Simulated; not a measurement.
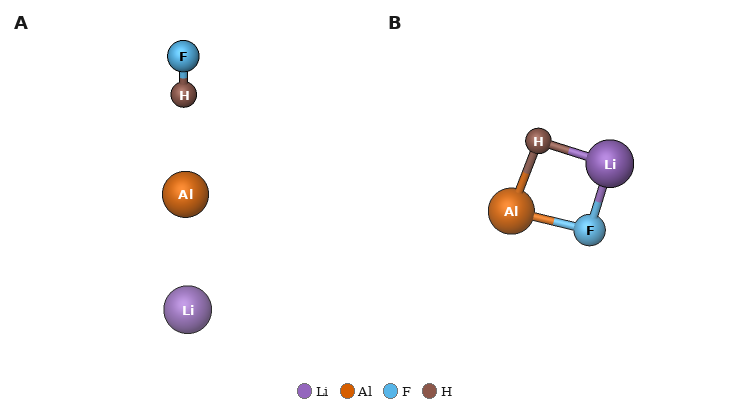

2 stationary structures of one formula. Geometries: PBE0-D4/def2-TZVP. Electronic energies: RHF-CCSD(T) (frozen core)/def2-TZVPP, without zero-point energy. No frequency run is at hand to confirm each as a minimum.

Question: Which is lowest in energy, and by how much?

Answer: B is lowest (Cs); A lies 350.1 kJ/mol above it (C∞v).

Give E(B) − E(A) in kJ/mol at these levels too: RHF-CCSD(T) (frozen core)/def2-TZVPP; PBE0-D4/def2-TZVPP; PBE-D4/def2-TZVPP; r2SCAN-D4/def2-TZVPP; B3LYP-D4/def2-TZVPP; PBE0-D4/def2-TZVP; ωB97M-V/def2-TZVPP.

```tsv
level	E(B) − E(A) (kJ/mol)
RHF-CCSD(T) (frozen core)/def2-TZVPP	−350.1
PBE0-D4/def2-TZVPP	−344.0
PBE-D4/def2-TZVPP	−338.3
r2SCAN-D4/def2-TZVPP	−369.2
B3LYP-D4/def2-TZVPP	−357.2
PBE0-D4/def2-TZVP	−346.0
ωB97M-V/def2-TZVPP	−369.3
```

Time and hardware: 14 timed runs behind this (inputs of 4 atoms) took 0.8 to 23 s of wall time each (median 1.7 s), on 2 threads of Arm Neoverse V1. The hosts were shared, and the program was a development build.
